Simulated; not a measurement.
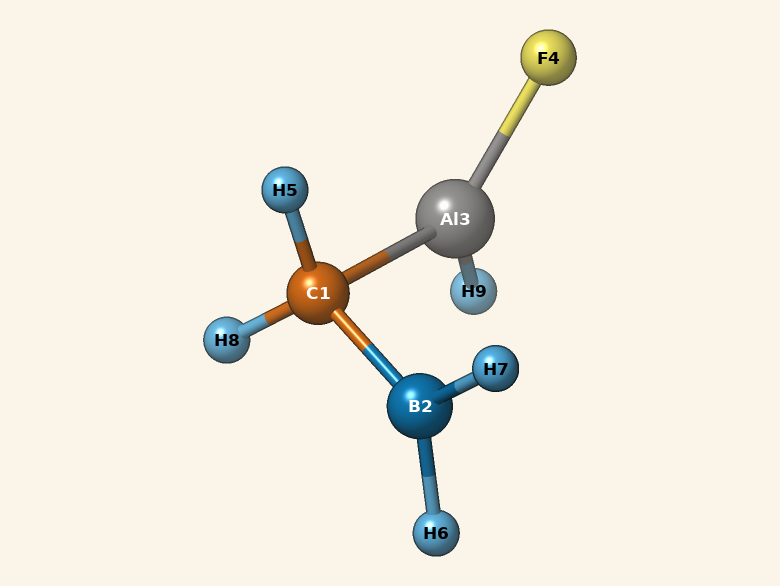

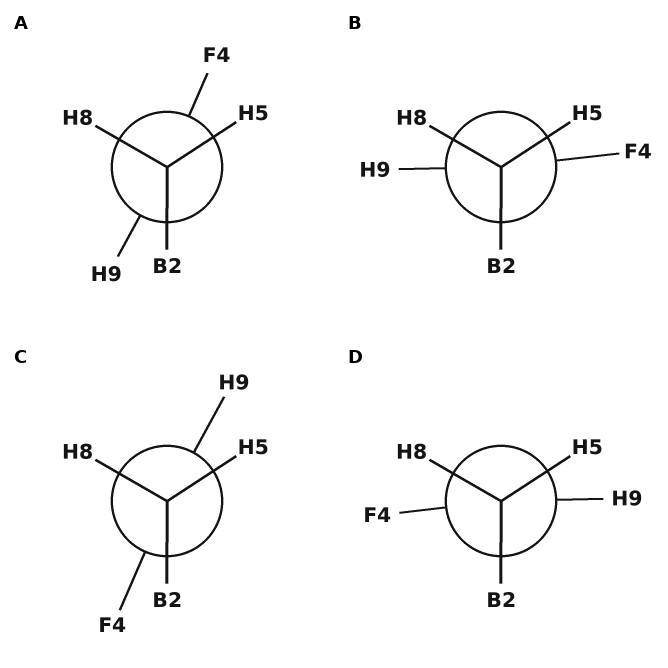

Atoms fade into the background with distance from the viewer. Bonds that would overlap in a projection are set slightly apart. The computed structure is the end point of a PBE-D4/def2-SVP optimisation. No frequency run is at hand to confirm it as a minimum.

Which Newman projection shows the view along C1–Al3, with C1 in front?

Answer. B. The torsion angle B2–C1–Al3–F4 is −97°, about perpendicular.

The run behind this (9 atoms in its input) took 27 s of wall time on 2 threads of AMD EPYC 7R32. The host was shared, and the program was a development build.
